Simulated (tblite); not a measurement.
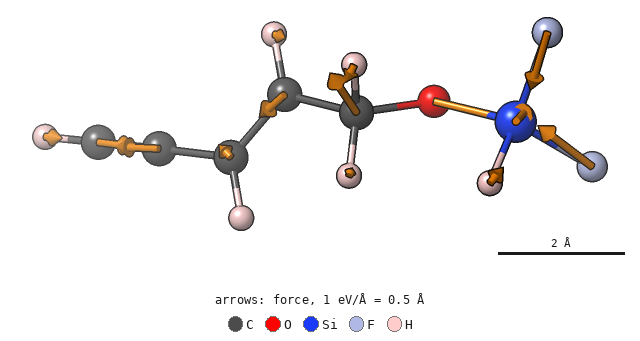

Starting geometry of C5H6F2OSi with the computed forces as orange arrows. A ball-and-stick model, seen at a tilt.

Method: GFN2-xTB geometry optimisation, gas phase in tblite 0.8.0. 

**What follows when this structure is relaxed?**

It isn't relaxed: the largest force vector, on the O atom, is 3.45 eV/Å. The final displacements have little in common with the starting forces (cosine between the two patterns 0.23). Over 121 geometry steps the energy falls by 89.4 kJ/mol. The atom that moves furthest after the best rigid fit is an H atom (0.90 Å). Largest moves by element: H 0.90 Å, F 0.87 Å, O 0.52 Å, C 0.32 Å, Si 0.13 Å. Among the contacts that change: O–Si 1.711 → 1.593 Å, F–Si 1.695 → 1.585 Å, F–Si 1.681 → 1.599 Å, H–Si 1.473 → 1.439 Å. Bond angles that change, for instance: C–O–Si 112.8° → 133.5°, C–C–H 124.1° → 115.3°, O–Si–H 110.1° → 117.8°. Among other motions, groups turn about O–Si by about 40°.

The GFN2-xTB geometry optimisation behind this (15 atoms in its input) took 0.51 s of wall time on one thread of AMD EPYC 9R45, with a peak memory of 0.18 GiB. The host was shared with other jobs.
